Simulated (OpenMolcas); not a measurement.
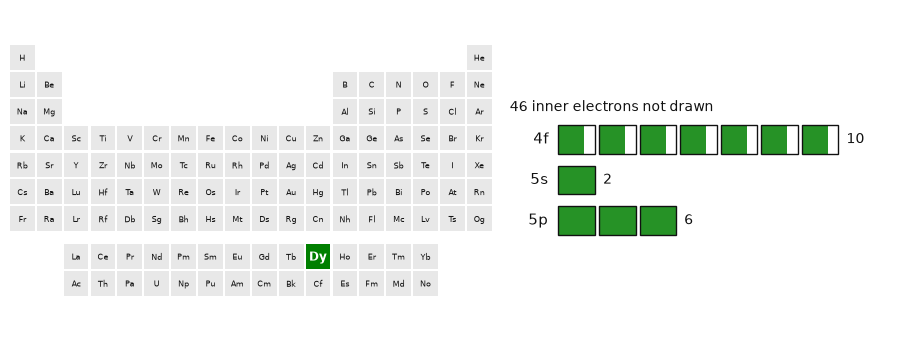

Left, the place of dysprosium in the periodic table; right, the outer shells of the leading configuration of the lowest level: a box for each of the 2l + 1 orbitals, shaded by the share of the shell that is filled, with the electron count at the right.

## Dy²⁺ complex: multiconfigurational calculation (part 1 of 2)

System: Dy²⁺ with 8 ligands (F; cube, 2.561 Å), embedded in CaF2 by model potentials and point charges, whose field is part of the energies.
Method: state-averaged CASSCF, active space 10 electrons in the shell 4f, basis ANO-RCC-VDZP on the metal and ANO-RCC-VDZP on the ligands, DKH2 scalar Hamiltonian, spin-orbit coupling by RASSI with atomic mean-field integrals (OpenMolcas).

Input file:
```
&GATEWAY
Basis set
Dy.ANO-RCC-VDZP.
Dy1 0.0 0.0 0.0 Angstrom
End of basis
Basis set
F.ANO-RCC-VDZP.
L1 1.478594 1.478594 1.478594 Angstrom
L2 1.478594 1.478594 -1.478594 Angstrom
L3 1.478594 -1.478594 1.478594 Angstrom
L4 1.478594 -1.478594 -1.478594 Angstrom
End of basis
Basis set
Ca.EMB-AIMP.Pascual.0s.0s.ECP.CaF2.
PseudoCharge
* 21 symmetry-unique lattice sites within 7.6 angstrom
End of basis
Basis set
F.EMB-AIMP.Pascual.0s.0s.ECP.CaF2.
PseudoCharge
* 40 symmetry-unique lattice sites within 7.6 angstrom
End of basis
Symmetry
XYZ
AngMom=0.0 0.0 0.0
AMFI
RICD
XField
1348 Angstrom 0
* Evjen-weighted lattice charges
&SEWARD
&RASSCF
FileOrb=start.orb
Symmetry=1
Spin=5
nActEl=10 0 0
Inactive=35 32
Ras2=0 7
CIRoot=35 35 1
SDav=35
CIMx=300
Iter=150 100
PrWF=0.3
OrbListing=Nothing
MaxOrb=0
LevShft=1.0
>>> COPY $Project.JobIph JOB001
&RASSCF
FileOrb=start.orb
Symmetry=1
Spin=3
nActEl=10 0 0
Inactive=35 32
Ras2=0 7
CIRoot=162 162 1
SDav=210
CIMx=300
Iter=150 100
PrWF=0.3
OrbListing=Nothing
MaxOrb=0
CIOnly
LevShft=1.0
>>> COPY $Project.JobIph JOB002
&RASSCF
FileOrb=start.orb
Symmetry=1
Spin=1
nActEl=10 0 0
Inactive=35 32
Ras2=0 7
CIRoot=162 162 1
SDav=196
CIMx=300
Iter=150 100
PrWF=0.3
OrbListing=Nothing
MaxOrb=0
CIOnly
LevShft=1.0
>>> COPY $Project.JobIph JOB003
&RASSI
NrOfJobIphs=3 32 106 31
1 2 3 4 5 6 7 8 9 10 11 12 13 14 15 16 17 18 19 20 21 22 23 24 25 26 27
28 29 30 31 32
1 2 3 4 5 6 7 8 9 10 11 12 13 14 15 16 17 18 19 20 21 22 23 24 25 26 27
28 29 30 31 32 33 34 35 36 37 38 39 40 41 42 43 44 45 46 47 48 49 50 51
52 53 54 55 56 57 58 59 60 61 62 63 64 65 66 67 68 69 70 71 72 73 74 75
76 77 78 79 80 81 82 83 84 85 86 87 88 89 90 91 92 93 94 95 96 97 98 99
100 101 102 103 104 105 106
1 2 3 4 5 6 7 8 9 10 11 12 13 14 15 16 17 18 19 20 21 22 23 24 25 26 27
28 29 30 31
IphNames
JOB001
JOB002
JOB003
EJob
SpinOrbit
DIPRint=1.0
SOCoupling=1000.0
Subsets=2
Property=9
'ANGMOM' 1 'ANGMOM' 2 'ANGMOM' 3 'MLTPL  1' 1 'MLTPL  1' 2 'MLTPL  1' 3
'AMFI' 1 'AMFI' 2 'AMFI' 3
SOProperty=3
'ANGMOM' 1 'ANGMOM' 2 'ANGMOM' 3
```

The file start.orb holds starting orbitals from an earlier step. A driver script formed the levels outside the program, from RASSI's spin-orbit matrix and the active-space energies, averaged over the components of each term or state.

Hardware: 1 thread of Arm Neoverse V1, 24 GiB of memory available, shared host.

Run as:
```bash
OMP_NUM_THREADS=1 MOLCAS_MEM=2457 MOLCAS_PROJECT=a pymolcas a.inp > a.log  # once for each step of the input, in one work folder
```

The program's output (extracts):
```
--- SEWARD ---
Basis set label: DY.ANO-RCC...7S6P4D2F1G.

      Electronic valence basis set:
      ------------------
      Associated Effective Charge  66.000000 au
      Associated Actual Charge     66.000000 au
      Nuclear Model: Point charge

      Shell  nPrim  nBasis  Cartesian Spherical Contaminant
         s      25       7        X
         p      22       6        X
         d      15       4                 X
         f      11       2                 X
         g       4       1                 X
                  Relativistic Douglas-Kroll-Hess integrals:
                    - DKH order of Hamiltonian: 2
                    - DKH order of Properties : 0
                  Atomic mean-field integrals
--- RASSCF ---
Wave function specifications:
      -----------------------------

      Number of closed shell electrons         134
      Number of electrons in active shells      10
      Max number of holes in RAS1 space          0
      Max nr of electrons in RAS3 space          0
      Number of inactive orbitals               67
      Number of active orbitals                  7
      Number of secondary orbitals             106
      Spin quantum number                      2.0
      State symmetry                             1
Orbital specifications:
      -----------------------

      Symmetry species                           1   2
                                                ag  au
      Frozen orbitals                            0   0
      Inactive orbitals                         35  32
      Active orbitals                            0   7
      RAS1 orbitals                              0   0
      RAS2 orbitals                              0   7
      RAS3 orbitals                              0   0
      Secondary orbitals                        57  49
      Deleted orbitals                           0   0
      Number of basis functions                 92  88
      Number of CSFs                            35
      Number of root(s) required                35
      Iter CI   SX   CI       RASSCF       Energy    max ROT     max BLB   max BLB  Level Ln srch  Step   QN
          iter iter root      energy       change     param      element    value   shift minimum  type update
 Nr of preliminary CI iterations:   1
      Total energies have been shifted. Add               -12000.00 au
        1   1   10    0  -943.72563655    0.00E+00  -4.59E-02   14  53 2 -3.06E-01*  0.61   0.00    SX    NO
        2   1   10    0  -944.27449643   -5.49E-01* -1.56E-02   34  41 2  7.44E-02*  0.62   0.00    SX    NO
        3   1   11    0  -944.30842824   -3.39E-02* -1.63E-02   38  45 2 -6.95E-02*  0.46   0.00    SX    NO
        4   1   10    0  -944.31779579   -9.37E-03*  1.51E-02   34  41 2  6.97E-02*  0.58   0.00    SX    NO
        5   1   11    0  -944.32078527   -2.99E-03* -1.38E-02   34  41 2 -6.43E-02*  0.45   0.57    SX   YES
        6   1   10    0  -944.32276306   -1.98E-03*  1.15E-02   34  41 2  5.60E-02*  0.55   0.56    SX   YES
        7   1   10    0  -944.32413505   -1.37E-03* -9.91E-03   34  41 2 -4.53E-02*  0.46   0.56    SX   YES
        8   1   10    0  -944.32466031   -5.25E-04*  8.76E-03   34  41 2  4.13E-02*  0.54   0.53    SX   YES
        9   1   10    0  -944.32517114   -5.11E-04* -7.81E-03   34  41 2 -3.54E-02*  0.47   0.54    SX   YES
       10   1   10    0  -944.32539412   -2.23E-04* -3.66E-03   34  41 2  3.29E-02*  0.53   0.52    LS   YES
       11   1    8    0  -944.32660571   -1.21E-03* -1.76E-04   38  45 2  8.36E-04*  0.50   1.02    QN   YES
       12   1    7    0  -944.32661374   -8.03E-06* -1.76E-04   22  49 2  2.00E-04*  0.50   2.00    LS   YES
       13   1    8    0  -944.32661524   -1.50E-06*  8.99E-05   34  41 2 -7.71E-04*  0.50   0.73    QN   YES
       14   1    6    0  -944.32661606   -8.14E-07*  2.65E-05   20  38 1  5.76E-05   0.50   1.13    QN   YES
       15   1    5    0  -944.32661609   -3.17E-08*  3.98E-05   20  38 1  2.33E-05   0.50   2.50    LS   YES
       16   1    6    0  -944.32661606    2.79E-08* -2.02E-05   34  41 2  1.33E-04*  0.50   0.27    LS   YES
       17   1    6    0  -944.32661609   -3.21E-08* -8.57E-06   34  41 2  7.55E-05   0.50   1.26    QN   YES
       18   1    5    0  -944.32661610   -4.28E-09  -1.29E-05   34  41 2  1.05E-05   0.50   2.50    LS   YES
      Convergence after 18 iterations
       19   1    5    0  -944.32661609    1.01E-08* -1.29E-05   34  41 2 -8.71E-05   0.50   2.50    LS   YES
      Natural orbitals and occupation numbers for root  1
      sym 2:   1.832343   1.167657   1.000000   1.167657   1.832343   1.832343   1.167657
      Natural orbitals and occupation numbers for root  2
      sym 2:   1.978843   1.015173   1.020050   1.586227   1.411624   1.574130   1.413953
      Natural orbitals and occupation numbers for root  3
      sym 2:   1.352312   1.652637   1.064488   1.119927   1.421448   1.847019   1.542169
::    RASSCF root number  1 Total energy: -12944.40227891
::    RASSCF root number  2 Total energy: -12944.40186362
::    RASSCF root number  3 Total energy: -12944.40186362
::    RASSCF root number  4 Total energy: -12944.40186362
::    RASSCF root number  5 Total energy: -12944.40181094
::    RASSCF root number  6 Total energy: -12944.40165198
::    RASSCF root number  7 Total energy: -12944.40165198
::    RASSCF root number  8 Total energy: -12944.40165198
::    RASSCF root number  9 Total energy: -12944.40048647
::    RASSCF root number 10 Total energy: -12944.40048647
::    RASSCF root number 11 Total energy: -12944.40019071
::    RASSCF root number 12 Total energy: -12944.40019070
::    RASSCF root number 13 Total energy: -12944.40019070
::    RASSCF root number 14 Total energy: -12944.32762050
::    RASSCF root number 15 Total energy: -12944.32662810
::    RASSCF root number 16 Total energy: -12944.32648263
::    RASSCF root number 17 Total energy: -12944.32648263
::    RASSCF root number 18 Total energy: -12944.32648263
::    RASSCF root number 19 Total energy: -12944.32643633
::    RASSCF root number 20 Total energy: -12944.32643633
::    RASSCF root number 21 Total energy: -12944.32643633
::    RASSCF root number 22 Total energy: -12944.28477311
::    RASSCF root number 23 Total energy: -12944.28477311
::    RASSCF root number 24 Total energy: -12944.28453928
::    RASSCF root number 25 Total energy: -12944.28453928
::    RASSCF root number 26 Total energy: -12944.28453928
::    RASSCF root number 27 Total energy: -12944.28427351
::    RASSCF root number 28 Total energy: -12944.28273410
::    RASSCF root number 29 Total energy: -12944.28273410
::    RASSCF root number 30 Total energy: -12944.28273410
--- RASSCF ---
Wave function specifications:
      -----------------------------

      Number of closed shell electrons         134
      Number of electrons in active shells      10
      Max number of holes in RAS1 space          0
      Max nr of electrons in RAS3 space          0
      Number of inactive orbitals               67
      Number of active orbitals                  7
      Number of secondary orbitals             106
      Spin quantum number                      1.0
      State symmetry                             1
Orbital specifications:
      -----------------------

      Symmetry species                           1   2
                                                ag  au
      Frozen orbitals                            0   0
      Inactive orbitals                         35  32
      Active orbitals                            0   7
      RAS1 orbitals                              0   0
      RAS2 orbitals                              0   7
      RAS3 orbitals                              0   0
      Secondary orbitals                        57  49
      Deleted orbitals                           0   0
      Number of basis functions                 92  88
      Number of CSFs                           210
      Number of root(s) required               162
      Iter CI   SX   CI       RASSCF       Energy    max ROT     max BLB   max BLB  Level Ln srch  Step   QN
          iter iter root      energy       change     param      element    value   shift minimum  type update
 Nr of preliminary CI iterations:   1
        1   1    0    0-12944.22562188    0.00E+00   0.00E+00   36  43 2 -1.01E-02*  0.00   0.00    SX    NO
      Natural orbitals and occupation numbers for root  1
      sym 2:   1.455189   1.398051   1.413343   1.403227   1.431227   1.451361   1.447601
      Natural orbitals and occupation numbers for root  2
      sym 2:   1.453756   1.420764   1.398842   1.402811   1.452922   1.445953   1.424952
      Natural orbitals and occupation numbers for root  3
      sym 2:   1.450999   1.403560   1.398012   1.412099   1.432058   1.455388   1.447885
::    RASSCF root number  1 Total energy: -12944.31291017
::    RASSCF root number  2 Total energy: -12944.31291017
::    RASSCF root number  3 Total energy: -12944.31291017
::    RASSCF root number  4 Total energy: -12944.31288681
::    RASSCF root number  5 Total energy: -12944.31288681
::    RASSCF root number  6 Total energy: -12944.31287976
::    RASSCF root number  7 Total energy: -12944.31287976
::    RASSCF root number  8 Total energy: -12944.31287976
::    RASSCF root number  9 Total energy: -12944.31262922
::    RASSCF root number 10 Total energy: -12944.31262922
::    RASSCF root number 11 Total energy: -12944.31262922
::    RASSCF root number 12 Total energy: -12944.31262183
::    RASSCF root number 13 Total energy: -12944.31262069
::    RASSCF root number 14 Total energy: -12944.31262069
::    RASSCF root number 15 Total energy: -12944.31262069
::    RASSCF root number 16 Total energy: -12944.28839094
::    RASSCF root number 17 Total energy: -12944.28839094
::    RASSCF root number 18 Total energy: -12944.28839094
::    RASSCF root number 19 Total energy: -12944.28832857
::    RASSCF root number 20 Total energy: -12944.28832857
::    RASSCF root number 21 Total energy: -12944.28813867
::    RASSCF root number 22 Total energy: -12944.28813867
::    RASSCF root number 23 Total energy: -12944.28813867
::    RASSCF root number 24 Total energy: -12944.28754592
::    RASSCF root number 25 Total energy: -12944.28754592
::    RASSCF root number 26 Total energy: -12944.28754592
::    RASSCF root number 27 Total energy: -12944.27904988
::    RASSCF root number 28 Total energy: -12944.27904988
::    RASSCF root number 29 Total energy: -12944.27876960
::    RASSCF root number 30 Total energy: -12944.27876960
--- RASSCF ---
Wave function specifications:
      -----------------------------

      Number of closed shell electrons         134
      Number of electrons in active shells      10
      Max number of holes in RAS1 space          0
      Max nr of electrons in RAS3 space          0
      Number of inactive orbitals               67
      Number of active orbitals                  7
      Number of secondary orbitals             106
      Spin quantum number                      0.0
      State symmetry                             1
Orbital specifications:
      -----------------------

      Symmetry species                           1   2
                                                ag  au
      Frozen orbitals                            0   0
      Inactive orbitals                         35  32
      Active orbitals                            0   7
      RAS1 orbitals                              0   0
      RAS2 orbitals                              0   7
      RAS3 orbitals                              0   0
      Secondary orbitals                        57  49
      Deleted orbitals                           0   0
      Number of basis functions                 92  88
      Number of CSFs                           196
      Number of root(s) required               162
      Iter CI   SX   CI       RASSCF       Energy    max ROT     max BLB   max BLB  Level Ln srch  Step   QN
          iter iter root      energy       change     param      element    value   shift minimum  type update
 Nr of preliminary CI iterations:   1
        1   1    0    0-12944.15061493    0.00E+00   0.00E+00   36  43 2 -1.72E-02*  0.00   0.00    SX    NO
      Natural orbitals and occupation numbers for root  1
      sym 2:   1.797760   1.288732   1.067216   1.269399   1.599598   1.652419   1.324875
      Natural orbitals and occupation numbers for root  2
      sym 2:   1.811816   1.307249   1.067205   1.269548   1.613406   1.619224   1.311553
      Natural orbitals and occupation numbers for root  3
      sym 2:   1.606109   1.285324   1.067219   1.328301   1.651145   1.794356   1.267545
::    RASSCF root number  1 Total energy: -12944.25933395
::    RASSCF root number  2 Total energy: -12944.25933395
::    RASSCF root number  3 Total energy: -12944.25933395
::    RASSCF root number  4 Total energy: -12944.25897614
::    RASSCF root number  5 Total energy: -12944.25897614
::    RASSCF root number  6 Total energy: -12944.25894450
::    RASSCF root number  7 Total energy: -12944.25894450
::    RASSCF root number  8 Total energy: -12944.25894450
::    RASSCF root number  9 Total energy: -12944.25891706
::    RASSCF root number 10 Total energy: -12944.25830132
::    RASSCF root number 11 Total energy: -12944.25830132
::    RASSCF root number 12 Total energy: -12944.25830132
::    RASSCF root number 13 Total energy: -12944.25798054
::    RASSCF root number 14 Total energy: -12944.25798054
::    RASSCF root number 15 Total energy: -12944.25797758
::    RASSCF root number 16 Total energy: -12944.25797758
::    RASSCF root number 17 Total energy: -12944.25797758
::    RASSCF root number 18 Total energy: -12944.24307062
::    RASSCF root number 19 Total energy: -12944.24307062
::    RASSCF root number 20 Total energy: -12944.24205038
::    RASSCF root number 21 Total energy: -12944.24205038
::    RASSCF root number 22 Total energy: -12944.24205038
::    RASSCF root number 23 Total energy: -12944.23080625
::    RASSCF root number 24 Total energy: -12944.23080625
::    RASSCF root number 25 Total energy: -12944.23080625
::    RASSCF root number 26 Total energy: -12944.22956052
::    RASSCF root number 27 Total energy: -12944.22956052
::    RASSCF root number 28 Total energy: -12944.22953392
::    RASSCF root number 29 Total energy: -12944.22953392
::    RASSCF root number 30 Total energy: -12944.22953392
```

(Continued in part 2.) Outcome of the run: converged.

Time and hardware: the OpenMolcas run behind this (21 atoms in its input) took 2.3 min of wall time on one thread of Arm Neoverse V1. The machine was shared with other jobs.
